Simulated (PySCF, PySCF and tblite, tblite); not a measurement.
# C5H7FSe: telling isomers apart by computed NMR, part 4 of 4

PySCF and tblite. Atoms count from 0.

## 18. Averages, isomer A: properties at WP04/6-31G*

Job settings and geometry (Å):

```
{"job": {"study": "conf", "smiles": "C=C[C@@H]1[Se]C[C@@H]1F", "search": {"seed": 4119, "n_embed": 60, "ff_keep": 14, "window": 2.5, "nmax": 6, "temps": [250, 298.15, 350], "t_ref": 298.15, "order": 0.002}, "level": {"nmr": {"xc": "WP04", "basis": "6-31G*", "grid": 3}, "sp": {"xc": "M06-2X", "basis": "def2-SVP"}, "change": "WP04/6-31G*; energies M06-2X/def2-SVP; grid level 3"}, "kind": "conf"}, "charge": 0, "multiplicity": 1}
C     -2.444532     0.019822     0.480476
C     -1.123805    -0.005685     0.552590
C     -0.248640    -0.179988    -0.622125
Se     0.805856    -1.912709    -0.514370
C      1.990257    -0.426664     0.043395
C      1.067362     0.606345    -0.584316
F      0.990937     1.775809     0.133877
H     -2.962785    -0.081150    -0.459190
H     -3.056141     0.147253     1.356305
H     -0.620613     0.100286     1.503816
H     -0.800202    -0.106332    -1.559855
H      2.010397    -0.352616     1.129975
H      3.000880    -0.472211    -0.355182
H      1.390351     0.887368    -1.592725
```

The log of the run:

```text
conformer  sym    E(xTB)   E(DFT)   G(298.15 K)  weight  dipole/D
    1     C1      0.000    0.000    0.000   0.9342    0.477
    2     C1      1.465    1.297    1.572   0.0658    0.333

mean shielding (ppm) by class
class atoms           250 K   298.15 K      350 K
  0 C  0              78.15     78.179     78.212
  1 C  1             59.292     59.315     59.341
  2 C  2            126.303    126.379    126.464
  3 Se 3           1524.137   1522.793   1521.277
  4 C  4            150.612    150.584    150.553
  5 C  5            101.398    101.433    101.472
  6 F  6            338.241    338.305    338.378
  7 H  7             27.719     27.702     27.683
  8 H  8             27.756     27.756     27.757
  9 H  9             26.203     26.215     26.228
 10 H  10            28.374     28.377      28.38
 11 H  11            28.998     28.993     28.987
 12 H  12            29.643      29.64     29.637
 13 H  13            27.211     27.207     27.203
```

Run time: 91 s. Hardware: 1 thread of Intel Xeon Platinum 8488C, shared host. This counts the runs that the step sums up.

Against the first level, at 298 K (shieldings, ppm; largest changes first):

```csv
atoms,PBE0/pcSseg-1,WP04/6-31G*,change
Se3,1555,1523,-32
C1,42.5,59.3,+16.8
C0,62.8,78.2,+15.4
F6,327.4,338.3,+10.9
C5,99.4,101.4,+2.0
H8,26.18,27.76,+1.58
H7,26.17,27.70,+1.53
H9,24.89,26.21,+1.32
C4,151.9,150.6,-1.3
C2,125.1,126.4,+1.3
```

Weights: from PBE0/pcSseg-1 energies 1: 97 %, 2: 3 %; from M06-2X/def2-SVP energies 1: 93 %, 2: 7 % (with a dispersion term where the level has one and the same thermal terms, so they don't follow from the SCF energies alone). Times: 3.1 min and 91 s.

## 19. Which isomer fits the signals?

Job settings and geometry (Å):

```
{"job": {"study": "set", "relation": "diastereomers", "members": [{"smiles": "[CH2:1]=[CH:2][C@@H:3]1[Se:4][CH2:5][C@@H:6]1[F:7]"}, {"smiles": "[CH2:1]=[CH:2][C@H:3]1[Se:4][CH2:5][C@@H:6]1[F:7]"}], "charge": 0, "search": {"seed": 4119, "n_embed": 60, "ff_keep": 14, "window": 2.5, "nmax": 6, "temps": [250, 298.15, 350], "t_ref": 298.15, "order": 0.002}, "level": {"nmr": {"xc": "PBE0", "basis": "pcSseg-1"}, "j": {"xc": "B3LYP", "basis": {"default": "6-31G*", "H": "pcJ-1", "F": "pcJ-1"}, "nuclei": ["H", "F", "P", "Si", "B"]}}, "dp4": {"C": [2.0, 10], "H": [0.15, 10]}, "second_levels": [{"nmr": {"xc": "WP04", "basis": "6-31G*", "grid": 3}, "wide": true, "sp": {"xc": "M06-2X", "basis": "def2-SVP"}, "change": "WP04/6-31G*; energies M06-2X/def2-SVP; grid level 3"}], "kind": "set"}, "charge": 0, "multiplicity": 1}
C     -2.444532     0.019822     0.480476
C     -1.123805    -0.005685     0.552590
C     -0.248640    -0.179988    -0.622125
Se     0.805856    -1.912709    -0.514370
C      1.990257    -0.426664     0.043395
C      1.067362     0.606345    -0.584316
F      0.990937     1.775809     0.133877
H     -2.962785    -0.081150    -0.459190
H     -3.056141     0.147253     1.356305
H     -0.620613     0.100286     1.503816
H     -0.800202    -0.106332    -1.559855
H      2.010397    -0.352616     1.129975
H      3.000880    -0.472211    -0.355182
H      1.390351     0.887368    -1.592725
```

The log of the run:

```text
isomer  G rel   conformers  SMILES
A     1.065      2   C=C[C@@H]1[Se]C[C@@H]1F
B     0.000      2   C=C[C@H]1[Se]C[C@@H]1F

signals of isomer A at the second level: probabilities [0.99995, 5e-05]
```

The 2 candidates (diastereomers), with energies and dipoles from their ensembles above, at 298 K; shieldings at PBE0/pcSseg-1:

```csv
isomer,SMILES,conformers,ΔE,ΔG,μ rms (D)
A,C=C[C@@H]1[Se]C[C@@H]1F,2,0.91,1.06,0.49
B,C=C[C@H]1[Se]C[C@@H]1F,2,0.00,0.00,0.57
```

Energies in kcal/mol.

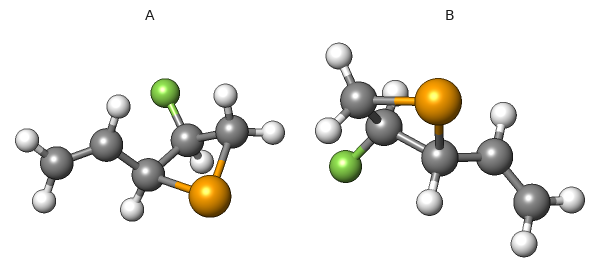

The leading conformer of each candidate.

The signals of isomer A, computed at a second level (WP04/6-31G*), stand in for a spectrum. The test takes 5 C values, 7 H values (hydrogens on carbon alone). Each candidate's shieldings are matched to them by assigned atoms (like hydrogens of one group may swap) by a straight-line fit, or by a shift alone where signals are few or close (slope 1; a small slope inflates the errors), and the errors are weighed by Student-t tails (C: width 2.0 ppm, H: width 0.15 ppm).

```csv
candidate,C slope,C mean error,C largest,H slope,H mean error,H largest,P(C),P(H),P(all)
A,1.22,1.9,4.3,1.05,0.15,0.28,1.9,100.0,100.0
B,1.27,0.7,1.4,0.98,0.34,0.46,98.1,0.0,0.0
```

Errors in ppm, probabilities in per cent.

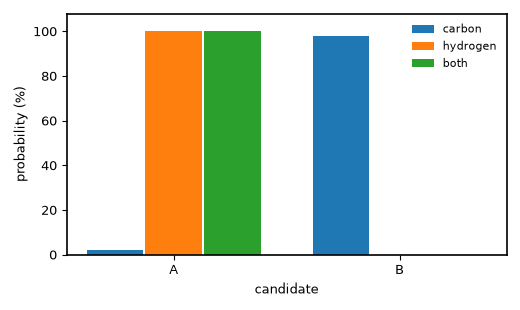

Probabilities for the signals of isomer A.

## 20. Summary of results

What follows sums up all 4 parts.

| quantity | value |
| --- | --- |
| conformers, isomer A | 2; the first in weight is no. 1 (C1), 97 % at 298 K |
| root-mean-square dipole, isomer A | 0.49 D |
| averaged ¹³C shifts, isomer A (PBE0/pcSseg-1) | 144.4, 124.1, 87.5, 61.8, 35.1 ppm |
| averaged ¹H shifts, isomer A (PBE0/pcSseg-1) | 6.83, 5.61, 5.55, 5.54, 4.36, 3.90, 3.27 ppm |
| averaged ¹⁹F shifts, isomer A (PBE0/pcSseg-1) | -156.4 ppm |
| conformers, isomer B | 2; the first in weight is no. 1 (C1), 86 % at 298 K |
| root-mean-square dipole, isomer B | 0.57 D |
| averaged ¹³C shifts, isomer B (PBE0/pcSseg-1) | 147.7, 125.4, 92.4, 62.1, 32.3 ppm |
| averaged ¹H shifts, isomer B (PBE0/pcSseg-1) | 6.38, 5.58, 5.43, 5.16, 4.84, 3.52, 3.05 ppm |
| averaged ¹⁹F shifts, isomer B (PBE0/pcSseg-1) | -144.5 ppm |
| lowest in free energy | isomer B |
| signals of A (WP04/6-31G*) | best fit A, 100 % |

In words: At 298 K conformer 1 holds 97 % of the ensemble for isomer A (98 % at 250 K, 95 % at 350 K). Among vicinal couplings, F6–H11 differs most between the conformers listed (19.9 for no. 1, 14.7 for no. 2; average 19.7 Hz). Spin-orbit coupling is left out, which matters at and beside the heavy atoms. At 298 K conformer 1 holds 86 % of the ensemble for isomer B (89 % at 250 K, 82 % at 350 K). Among conformers of isomer B over 5 %, H9 differs by 0.39 ppm, while the average moves by 0.03 ppm from 250 to 350 K. Among vicinal couplings, H9–H10 differs most between the conformers listed (10.4 for no. 1, 3.8 for no. 2; average 9.4 Hz). Between PBE0/pcSseg-1 and WP04/6-31G*, Se3 of isomer A changes most, by 32 ppm of raw shielding; the energies behind both averages, dispersion terms included where typed, rank the same conformer first. The test names the right isomer, A, with 100 %. Carbon and hydrogen point to different candidates. The stand-in spectrum is computed, so it shares geometries and errors with the candidates; a measured one would test harder.
